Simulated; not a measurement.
# Layer-resolved density of states of K/Rh(111)

The density of states of K/Rh(111), projected onto the atoms of each layer (PBE, 6 × 6 k-points in the plane). Symbols along the top name the layers, the dashed line is the Fermi level. The brightest or darkest 1 % of values share one colour.

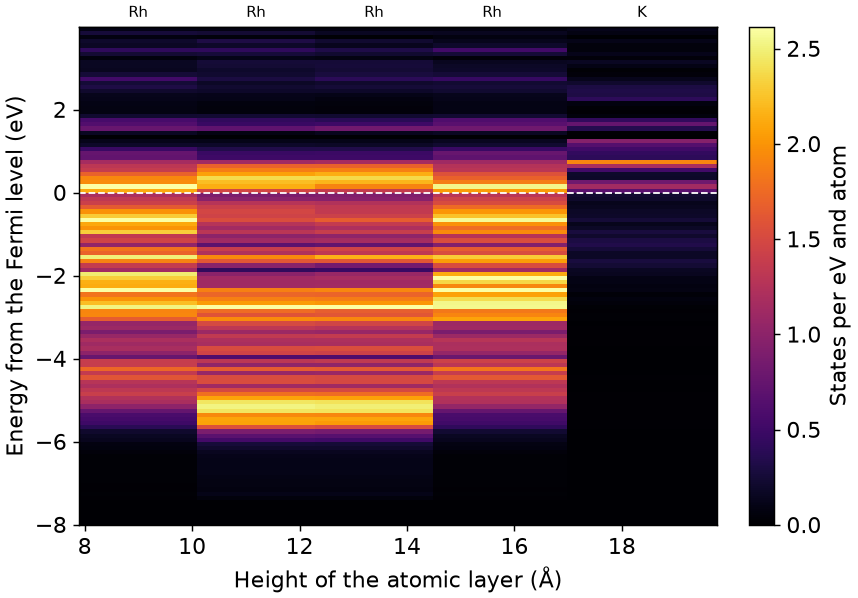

Within 1 eV of the Fermi level the Rh layers at 9.0 and 15.6 Å have the most states, 1.74 per eV and atom, and the K layer at 18.4 Å (one atom a cell, where full layers have four) the fewest, 0.47. There is one K atom to 25.0 Å² of surface. K sits on the upper face alone, in fcc hollows; whether it would rather sit elsewhere isn't told here. The lower face is bare.

Unless a measurement is named, the values are calculated.

Cost of the run (relaxation of atoms and DOS, PBE, KRh16, 17 atoms, k-mesh 6×6×1, cutoff 420 eV): 2.4 min of wall time on 4 threads of Arm Neoverse V1, shared host.
